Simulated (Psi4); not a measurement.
**UB3LYP/6-31G(d) (spherical functions, sweep point 7) run of AlBrCl (SMILES [Cl][Al][Br])**

What is the vertical ionisation energy of AlBrCl at UB3LYP/6-31G* (spherical functions, sweep point 7)? 

The calculation is run with Psi4 1.11.

4 further runs of the same task are left out: 4 set aside as unsound or not needed.

## Step 1: The system as given

The species is AlBrCl (3 atoms), meant as a doublet with charge 0. SMILES: `[Cl][Al][Br]`. The coordinates come from a PBE0-D4/def2-TZVP relaxation.

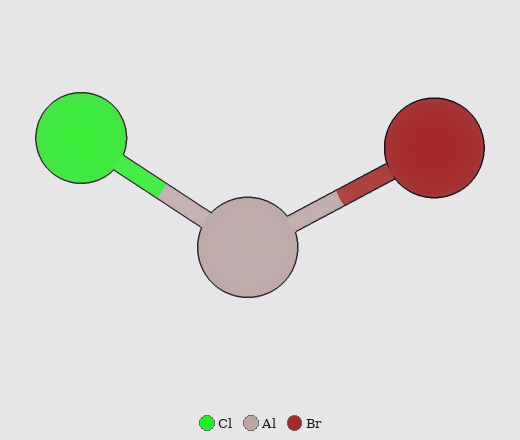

The structure, seen from a chosen angle (chlorine green, aluminium light grey, bromine red).

## Step 2: A single-point energy at UB3LYP/6-31G(d) (spherical functions, sweep point 7)

albrcl.dat reads:

```
memory 1600 MB

molecule {
  0 2
  Cl     0.83129052     3.32799668     0.80105490
  Al    -1.22473150     0.24812104    -0.63816051
  Br     0.37246502    -3.69857197    -0.18783878
  units au
  symmetry c1
}

set basis 6-31G*
set reference uks
set puream true
set scf_type pk
set dft_radial_points 150
set dft_spherical_points 974
set maxiter 150

E, wfn = energy('b3lyp', return_wfn=True)
```

Launch:

```sh
$ psi4 albrcl.dat albrcl.out -n 1
```

albrcl.out:

```text
[...]
  Running in c1 symmetry.
[...]
  Nuclear repulsion =  245.578057802383796
[...]
  Multiplicity = 2
[...]
  Nalpha       = 33
  Nbeta        = 32
[...]
    Number of basis functions: 68
[...]
   @UKS iter   1: -3276.24161352451529   -1.30317e+00   2.18987e-02 DIIS/ADIIS
[...]
   @UKS iter   9: -3276.59848372086844   -4.36744e-08   5.48534e-07 DIIS
[...]
   @S^2 Observed:                7.517124808E-01
[...]
    Orbital Energies [Eh]
    ---------------------
    Alpha Occupied:
       1A   -482.820113     2A   -101.525313     3A    -62.516225
       4A    -56.334375     5A    -56.332626     6A    -56.332386
       7A    -56.118529     8A     -9.459511     9A     -8.713253
      10A     -7.219470    11A     -7.214696    12A     -7.214168
      13A     -6.539173    14A     -6.532926    15A     -6.532082
      16A     -4.209334    17A     -2.763224    18A     -2.761261
      19A     -2.759773    20A     -2.633944    21A     -2.632263
      22A     -2.631590    23A     -2.626785    24A     -2.626763
      25A     -0.826361    26A     -0.781878    27A     -0.444764
      28A     -0.381442    29A     -0.348437    30A     -0.347982
      31A     -0.318072    32A     -0.313063    33A     -0.236059
[...]
  @UKS Final Energy: -3276.59848372086844
   => Energetics <=
    Nuclear Repulsion Energy =            245.5780578023837961
    One-Electron Energy =               -5044.1433419049681106
    Two-Electron Energy =                1633.2400875396353968
    DFT Exchange-Correlation Energy =    -111.2732871579196114
    Empirical Dispersion Energy =           0.0000000000000000
    VV10 Nonlocal Energy =                  0.0000000000000000
    Total Energy =                      -3276.5984837208684439
[...]
 Multipole Moments:
 ------------------------------------------------------------------------------------
     Multipole            Electronic (a.u.)      Nuclear  (a.u.)        Total (a.u.)
 ------------------------------------------------------------------------------------
 L = 1.  Multiply by 2.5417464519 to convert [e a0] to [Debye]
 Dipole X            :         -0.4973950           -0.1342172           -0.6316122
 Dipole Y            :         -8.2225280            8.2814598            0.0589319
 Dipole Z            :          0.0000000           -0.0000000            0.0000000
 Magnitude           :                                                    0.6343555
[...]
```

Run time: 32 s. Hardware: 1 thread of AMD EPYC 7R43 (Zen 3), shared host; peak memory 0.83 GiB.

## Step 3: The singlet cation, same level

albrcl.dat reads:

```
memory 1600 mb

molecule system {
  1 1
  Cl     0.83129052     3.32799668     0.80105490
  Al    -1.22473150     0.24812104    -0.63816051
  Br     0.37246502    -3.69857197    -0.18783878
  units au
  symmetry c1
}

set puream true
set scf_type pk
set dft_radial_points 150
set dft_spherical_points 974

energy('b3lyp/6-31G*')
print_variables()
```

Launch:

```sh
$ psi4 -i albrcl.dat -o albrcl.out -n 1
```

albrcl.out:

```text
[...]
  Running in c1 symmetry.
[...]
  Nuclear repulsion =  245.578057802383796
[...]
  Multiplicity = 1
[...]
  Nalpha       = 32
  Nbeta        = 32
[...]
    Number of basis functions: 68
[...]
   @RKS iter   1: -3275.90954292512379   -9.71104e-01   2.17551e-02 ADIIS/DIIS
[...]
   @RKS iter  10: -3276.27624443070090   -2.22421e-08   7.17658e-07 DIIS
[...]
    Orbital Energies [Eh]
    ---------------------
    Doubly Occupied:
       1A   -483.049757     2A   -101.753980     3A    -62.744773
       4A    -56.563873     5A    -56.560714     6A    -56.560558
       7A    -56.410418     8A     -9.685651     9A     -8.940872
      10A     -7.447021    11A     -7.439927    12A     -7.439615
      13A     -6.769726    14A     -6.758601    15A     -6.758177
      16A     -4.493731    17A     -3.048144    18A     -3.047495
      19A     -3.042991    20A     -2.863781    21A     -2.860732
      22A     -2.860457    23A     -2.851629    24A     -2.851627
      25A     -1.040664    26A     -0.997307    27A     -0.660470
      28A     -0.593625    29A     -0.556225    30A     -0.555444
      31A     -0.524834    32A     -0.519958
[...]
  @RKS Final Energy: -3276.27624443070090
   => Energetics <=
    Nuclear Repulsion Energy =            245.5780578023837961
    One-Electron Energy =               -5028.9520669273879321
    Two-Electron Energy =                1618.1196482617224319
    DFT Exchange-Correlation Energy =    -111.0218835674202182
    Empirical Dispersion Energy =           0.0000000000000000
    VV10 Nonlocal Energy =                  0.0000000000000000
    Total Energy =                      -3276.2762444307018086
[...]
 Multipole Moments:
 ------------------------------------------------------------------------------------
     Multipole            Electronic (a.u.)      Nuclear  (a.u.)        Total (a.u.)
 ------------------------------------------------------------------------------------
 L = 1.  Multiply by 2.5417464519 to convert [e a0] to [Debye]
 Dipole X            :         -1.6966317           -0.1342172           -1.8308490
 Dipole Y            :         -7.1531007            8.2814598            1.1283592
 Dipole Z            :         -0.0000000           -0.0000000           -0.0000000
 Magnitude           :                                                    2.1506284
[...]
```

Wall time 21 s (1 thread of AMD EPYC 7R43 (Zen 3), shared host); peak memory 0.83 GiB.

## Step 4: Outcome

At UB3LYP/6-31G* (spherical functions, sweep point 7):

| quantity | value |
| --- | --- |
| doublet AlBrCl: total energy | -3276.59848 Eh |
| doublet AlBrCl: dipole moment | 1.61 D |
| doublet AlBrCl: HOMO energy (highest over α and β) | -6.42 eV |
| doublet AlBrCl: LUMO energy (lowest over α and β) | -3.77 eV |
| doublet AlBrCl: ⟨S²⟩ | 0.752 |
| singlet cation: total energy | -3276.27624 Eh |
| singlet cation: HOMO energy | -14.15 eV |
| singlet cation: LUMO energy | -10.98 eV |
| singlet cation: HOMO–LUMO gap | 3.17 eV |
| vertical ionisation energy (to the singlet cation) | 8.769 eV |

The vertical ionisation energy comes to 8.77 eV (846 kJ/mol). Only the singlet of the ionised species was computed; a triplet could lie lower.
